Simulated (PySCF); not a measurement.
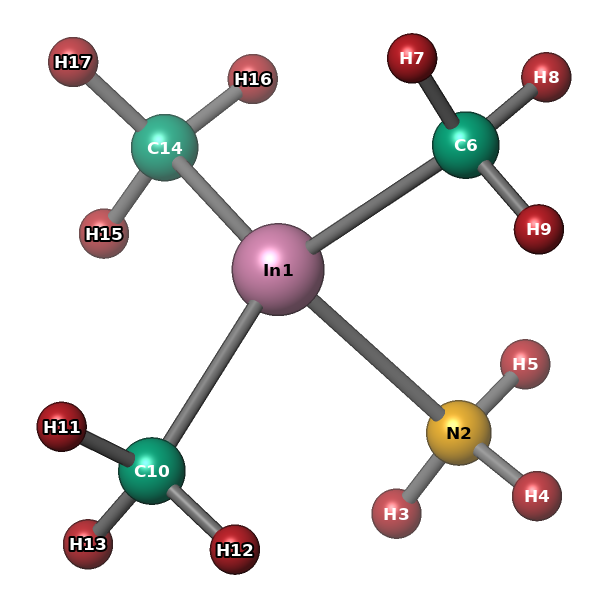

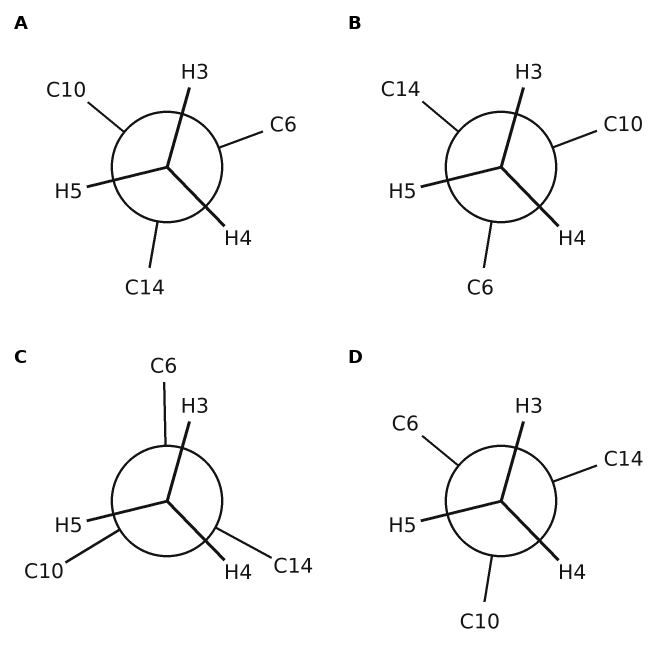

Atoms fade into the background with distance from the viewer. Bonds that would overlap in a projection are set slightly apart. The geometry was computed by an optimisation with PBE0-D3(BJ)/def2-SVP. No frequency run is at hand to confirm it as a minimum.

Q: Which Newman projection shows the view along N2–In1, with N2 in front?

A: B. The torsion angle H3–N2–In1–C6 is 174°, antiperiplanar (anti).

The PBE0-D3(BJ)/def2-SVP geometry optimisation behind this (17 atoms in its input) took 5.2 min of wall time on one thread of Intel Xeon at 2.5 GHz, with a peak memory of 0.61 GiB. The host was shared, so the time is rough.
